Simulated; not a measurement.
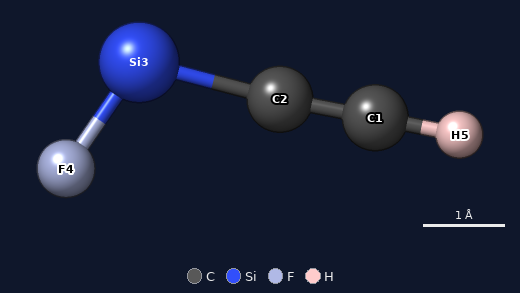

Fig. 1: The input geometry (ball-and-stick view, seen on its broad side; atoms are numbered from 1 in the order of the input).

## Run report: C$_{2}$HFSi, geometry relaxation

System: C$_{2}$HFSi.
Method: wB97X-V/def2-SVP, RKS.

Figures and captions count atoms from 1; the log counts them from 0 in places.

What the program printed:
```
The last accepted step is kept in runs//last_step.txt (removed where the run ends without a failure and the disk answers)
Functional definition: wB97X-V
  name "wB97X-V"
  parameter omega = 0.3/bohr
  parameter cx = 0.167
  parameter cx1 = 0.603
  parameter cx2 = 1.194
  parameter css0 = 0.556
  parameter css1 = -0.257
  parameter cos0 = 1.219
  parameter cos1 = -1.850
  parameter b = 6.0
  parameter c = 0.01
  exchange = spin_sum(e_x_unif_sr(omega)*poly(b97_u_x, 1 - cx, cx1, cx2)) + cx*exact_x_sr(omega) + exact_x_lr(omega)
  correlation = spin_sum(e_c_pw_same_spin*poly(b97_u_same, css0, css1))
      + integral(e_c_pw_opposite_spin*poly(b97_u_opposite, cos0, cos1)) + vv10(b, c)
692 factors; integrals over basis functions are off by at most 2.5e-4 eV
230 factors; integrals over basis functions are off by at most 4.3e-7 eV
mean field evaluation 1: about -12670.6206 eV, gradient 3.7e1 eV
mean field evaluation 2: about -12671.6415 eV, gradient 3.5e1 eV
mean field evaluation 4: about -12673.6461 eV, gradient 1.2e0 eV
mean field evaluation 8: about -12673.6638 eV, gradient 3.5e-2 eV
mean field evaluation 16: about -12673.6638 eV, gradient 5.0e-5 eV
mean field -12673.66381038 eV, -465.7485545135 hartree, gradient 5.0e-5 eV, S^2 0.000000; 0 other end points of the search recorded, 0 dependent functions left out
the calculation of the forces begins
reference -12673.66380896 eV, -465.7485544613 hartree; 18, 18 occupied and 47, 47 virtual orbitals, 692 factors
relax step   1: F+E_penalty+E_count = -12673.66381038 eV  Δ(F+E_penalty+E_count) = +0.000e0 eV  max|allowed force component| = 2.209e0 eV/Å  Δτ_max = 0.0000 Å  (27 SCF iters, accepted)
these checks for a lower state are left out or cut short: starts, cluster_reference, orbital_swaps, neighbouring_geometries, increment
692 factors; integrals over basis functions are off by at most 2.8e-4 eV
230 factors; integrals over basis functions are off by at most 4.4e-7 eV
mean field -12673.84630837 eV, -465.7552611910 hartree, gradient 2.7e-5 eV, S^2 0.000000; 0 other end points of the search recorded, 0 dependent functions left out
the calculation of the forces begins
reference -12673.84630696 eV, -465.7552611393 hartree; 18, 18 occupied and 47, 47 virtual orbitals, 692 factors
relax step   2: F+E_penalty+E_count = -12673.84630837 eV  Δ(F+E_penalty+E_count) = -1.825e-1 eV  max|allowed force component| = 7.724e-1 eV/Å  Δτ_max = 0.1018 Å  (33 SCF iters, accepted)
these checks for a lower state are left out or cut short: starts, cluster_reference, orbital_swaps, neighbouring_geometries, increment
692 factors; integrals over basis functions are off by at most 2.8e-4 eV
230 factors; integrals over basis functions are off by at most 4.4e-7 eV
mean field -12673.86689644 eV, -465.7560177886 hartree, gradient 1.8e-5 eV, S^2 0.000000; 0 other end points of the search recorded, 0 dependent functions left out
the calculation of the forces begins
reference -12673.86689504 eV, -465.7560177373 hartree; 18, 18 occupied and 47, 47 virtual orbitals, 692 factors
relax step   3: F+E_penalty+E_count = -12673.86689644 eV  Δ(F+E_penalty+E_count) = -2.059e-2 eV  max|allowed force component| = 1.517e-1 eV/Å  Δτ_max = 0.0475 Å  (34 SCF iters, accepted)
these checks for a lower state are left out or cut short: starts, cluster_reference, orbital_swaps, neighbouring_geometries, increment
692 factors; integrals over basis functions are off by at most 2.8e-4 eV
230 factors; integrals over basis functions are off by at most 4.4e-7 eV
mean field evaluation 32: about -12673.8564 eV, gradient 5.4e-3 eV
mean field -12673.86869460 eV, -465.7560838699 hartree, gradient 2.0e-5 eV, S^2 0.000000; 0 other end points of the search recorded, 0 dependent functions left out
the calculation of the forces begins
reference -12673.86869320 eV, -465.7560838184 hartree; 18, 18 occupied and 47, 47 virtual orbitals, 692 factors
relax step   4: F+E_penalty+E_count = -12673.86869460 eV  Δ(F+E_penalty+E_count) = -1.798e-3 eV  max|allowed force component| = 5.358e-2 eV/Å  Δτ_max = 0.0260 Å  (34 SCF iters, accepted)
these checks for a lower state are left out or cut short: starts, cluster_reference, orbital_swaps, neighbouring_geometries, increment
692 factors; integrals over basis functions are off by at most 2.9e-4 eV
230 factors; integrals over basis functions are off by at most 4.4e-7 eV
mean field -12673.86987810 eV, -465.7561273625 hartree, gradient 2.0e-5 eV, S^2 0.000000; 0 other end points of the search recorded, 0 dependent functions left out
the calculation of the forces begins
reference -12673.86987669 eV, -465.7561273109 hartree; 18, 18 occupied and 47, 47 virtual orbitals, 692 factors
relax step   5: F+E_penalty+E_count = -12673.86987810 eV  Δ(F+E_penalty+E_count) = -1.183e-3 eV  max|allowed force component| = 5.495e-2 eV/Å  Δτ_max = 0.0419 Å  (35 SCF iters, accepted)
these checks for a lower state are left out or cut short: starts, cluster_reference, orbital_swaps, neighbouring_geometries, increment
692 factors; integrals over basis functions are off by at most 2.9e-4 eV
230 factors; integrals over basis functions are off by at most 4.4e-7 eV
mean field -12673.87011457 eV, -465.7561360529 hartree, gradient 2.0e-5 eV, S^2 0.000000; 0 other end points of the search recorded, 0 dependent functions left out
the calculation of the forces begins
reference -12673.87011317 eV, -465.7561360014 hartree; 18, 18 occupied and 47, 47 virtual orbitals, 692 factors
relax step   6: F+E_penalty+E_count = -12673.87011457 eV  Δ(F+E_penalty+E_count) = -2.365e-4 eV  max|allowed force component| = 1.776e-2 eV/Å  Δτ_max = 0.0164 Å  (34 SCF iters, accepted)
these checks for a lower state are left out or cut short: starts, cluster_reference, orbital_swaps, neighbouring_geometries, increment
692 factors; integrals over basis functions are off by at most 2.9e-4 eV
230 factors; integrals over basis functions are off by at most 4.4e-7 eV
mean field -12673.87014314 eV, -465.7561371026 hartree, gradient 5.6e-5 eV, S^2 0.000000; 0 other end points of the search recorded, 0 dependent functions left out
the calculation of the forces begins
reference -12673.87014174 eV, -465.7561370511 hartree; 18, 18 occupied and 47, 47 virtual orbitals, 692 factors
relax step   7: F+E_penalty+E_count = -12673.87014314 eV  Δ(F+E_penalty+E_count) = -2.856e-5 eV  max|allowed force component| = 1.801e-3 eV/Å  Δτ_max = 0.0016 Å  (24 SCF iters, accepted)
692 factors; integrals over basis functions are off by at most 2.9e-4 eV
230 factors; integrals over basis functions are off by at most 4.4e-7 eV
mean field evaluation 64: about -12673.8700 eV, gradient 1.6e-1 eV
```

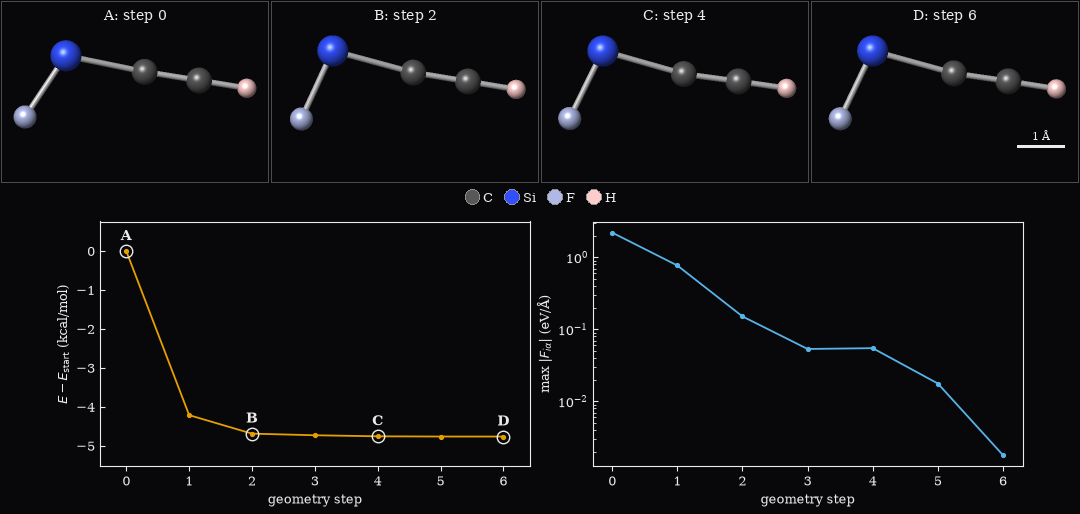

Fig. 2: Frames of the relaxation (ball-and-stick view, seen at a tilt) above the curves, on which the letters mark them (the first geometry is step 0 here and step 1 in the log).

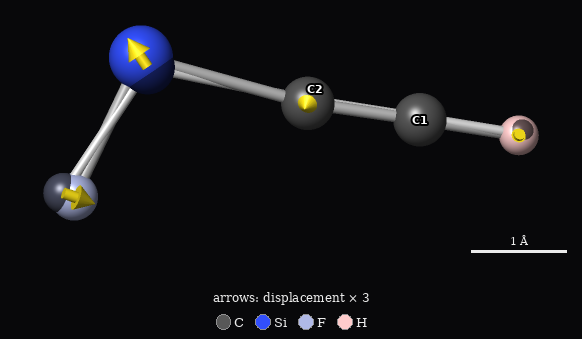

Fig. 3: Start (faint) and end (solid) with the displacements as yellow arrows, magnified 3 times (ball-and-stick view, seen at a tilt). The two geometries are laid on each other by the best rigid fit. The largest moves after the best rigid fit, 0.12 Å, are those of Si3 and F4. By element the largest moves are Si 0.12 Å, F 0.12 Å, C 0.07 Å, H 0.04 Å. Among the contacts that change: C2–Si3 1.806 → 1.872 Å, Si3–F4 1.599 → 1.636 Å, C1–H5 1.066 → 1.079 Å, C1–C2 1.209 → 1.220 Å. Among the angles that change: C2–Si3–F4 109.8° → 98.5°. Over 6 geometry steps the energy falls by 4.76 kcal/mol. Largest force component: 2.2 eV/Å at the start, 0.0018 eV/Å at the end. (Atoms are counted from 1 in the order of the input.)

```
mean field -12673.87014314 eV, -465.7561371026 hartree, gradient 5.6e-5 eV, S^2 0.000000; 1 other end points of the search recorded, 0 dependent functions left out
the calculation of the forces begins
reference -12673.87014174 eV, -465.7561370511 hartree; 18, 18 occupied and 47, 47 virtual orbitals, 692 factors
Total energy: -12673.87014174 eV, -465.7561370511 hartree
Atom 0 at     0.111746    -0.693111    -1.586404 Å, force     0.000424     0.000292    -0.001022 eV/Å
Atom 1 at     0.161998    -0.258116    -0.448041 Å, force    -0.000245     0.000244     0.001801 eV/Å
Atom 2 at     0.367166     0.578936     1.213444 Å, force    -0.000361    -0.000278     0.000966 eV/Å
Atom 3 at    -0.502305    -0.469145     2.119855 Å, force     0.000555     0.000462    -0.001257 eV/Å
Atom 4 at     0.060496    -1.087063    -2.589354 Å, force    -0.000373    -0.000720    -0.000487 eV/Å
Dipole moment:     0.082468     0.016857    -0.348513 e Å
```

Trajectory as extended XYZ (Å, eV, eV/Å), 7 frames, from step=1 to step=7:
```
5
Properties=species:S:1:pos:R:3:forces:R:3 step=1 energy=-12673.66381
C     0.1181   -0.6800   -1.6057   -0.0137  -0.1548  -0.6416
C     0.1204   -0.2137   -0.4901   -0.6299  -0.7902   0.1862
Si    0.3383    0.4667    1.1688    1.4681   2.2088   0.7261
F    -0.4780   -0.4123    2.2268   -0.8603  -1.1028   0.2196
H     0.1003   -1.0892   -2.5903    0.0358  -0.1610  -0.4903
5
Properties=species:S:1:pos:R:3:forces:R:3 step=2 energy=-12673.84631
C     0.1086   -0.6890   -1.5859   -0.0205   0.1394   0.1329
C     0.1207   -0.2166   -0.4605   -0.1644  -0.5202  -0.5091
Si    0.3760    0.5373    1.1984    0.4542   0.7724   0.3840
F    -0.4933   -0.4601    2.1383   -0.2746  -0.3542   0.0780
H     0.0872   -1.1001   -2.5807    0.0054  -0.0375  -0.0857
5
Properties=species:S:1:pos:R:3:forces:R:3 step=3 energy=-12673.86690
C     0.1059   -0.6927   -1.5775   -0.0304  -0.0073  -0.1517
C     0.1281   -0.2260   -0.4522    0.0954   0.0423   0.0695
Si    0.3892    0.5742    1.2178   -0.0677  -0.0585  -0.0085
F    -0.5004   -0.4815    2.0964    0.0081   0.0366   0.0754
H     0.0762   -1.1025   -2.5751   -0.0053  -0.0131   0.0152
5
Properties=species:S:1:pos:R:3:forces:R:3 step=4 energy=-12673.86869
C     0.1081   -0.6932   -1.5862   -0.0234   0.0397  -0.0240
C     0.1316   -0.2331   -0.4569    0.0393  -0.0396   0.0536
Si    0.3825    0.5689    1.2172   -0.0323  -0.0131  -0.0011
F    -0.5001   -0.4724    2.1208    0.0178   0.0230  -0.0334
H     0.0770   -1.0987   -2.5854   -0.0014  -0.0100   0.0050
5
Properties=species:S:1:pos:R:3:forces:R:3 step=5 energy=-12673.86988
C     0.1106   -0.6947   -1.5886   -0.0048  -0.0214  -0.0550
C     0.1503   -0.2691   -0.4463    0.0159   0.0229   0.0217
Si    0.3682    0.5763    1.2101   -0.0132  -0.0179  -0.0030
F    -0.4991   -0.4613    2.1309    0.0052   0.0056  -0.0093
H     0.0692   -1.0797   -2.5967   -0.0032   0.0109   0.0455
5
Properties=species:S:1:pos:R:3:forces:R:3 step=6 energy=-12673.87011
C     0.1112   -0.6937   -1.5865    0.0060   0.0105   0.0061
C     0.1616   -0.2575   -0.4486   -0.0091  -0.0178  -0.0085
Si    0.3671    0.5779    1.2131    0.0083   0.0170   0.0117
F    -0.5021   -0.4685    2.1213   -0.0023  -0.0057  -0.0073
H     0.0614   -1.0867   -2.5898   -0.0028  -0.0041  -0.0020
5
Properties=species:S:1:pos:R:3:forces:R:3 step=7 energy=-12673.87014
C     0.1117   -0.6931   -1.5864    0.0004   0.0003  -0.0010
C     0.1620   -0.2581   -0.4480   -0.0002   0.0002   0.0018
Si    0.3672    0.5789    1.2134   -0.0004  -0.0003   0.0010
F    -0.5023   -0.4691    2.1199    0.0006   0.0005  -0.0013
H     0.0605   -1.0871   -2.5894   -0.0004  -0.0007  -0.0005
```

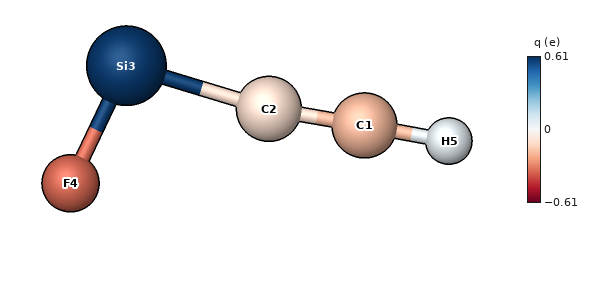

Fig. 4: Mulliken charges, as the colour of each atom (ball-and-stick view, seen on its broad side; atoms are numbered from 1 in the order of the input). By element: C −0.19 to −0.10, Si +0.58, F −0.35 and H +0.05 e.

This output came from the following input.

The input:
```yaml
crystal:
  periodic: [false, false, false]
  atoms:
    - {symbol: C, position_ang: [0.118100, -0.680000, -1.605700]}
    - {symbol: C, position_ang: [0.120400, -0.213700, -0.490100]}
    - {symbol: Si, position_ang: [0.338300, 0.466700, 1.168800]}
    - {symbol: F, position_ang: [-0.478000, -0.412300, 2.226800]}
    - {symbol: H, position_ang: [0.100300, -1.089200, -2.590300]}
basis:
  gaussian: {orbitals: def2-SVP}
hamiltonian: {xc: {name: wB97X-V}}
relax: {}
```

Command:
```bash
dft run molecule.yaml --threads 1 --pin off --max-ram 3480MiB --events-out events.jsonl --progress --plain --runs-dir runs
```

Key numbers:

```json
{"quantity": "outcome", "value": "converged"}
{"quantity": "total energy", "value": "−465.756137 hartree"}
{"quantity": "basis functions", "value": "65"}
{"quantity": "largest force", "value": "0.002 eV/Å"}
{"quantity": "SCF solution under orbital rotations", "value": "stable"}
{"quantity": "dipole moment", "value": "1.72 D"}
{"quantity": "hardware", "value": "1 thread of AMD EPYC (Zen 5), 128 GiB of memory available, shared host"}
{"quantity": "wall time", "value": "20 s"}
{"quantity": "peak memory", "value": "0.18 GiB"}
```
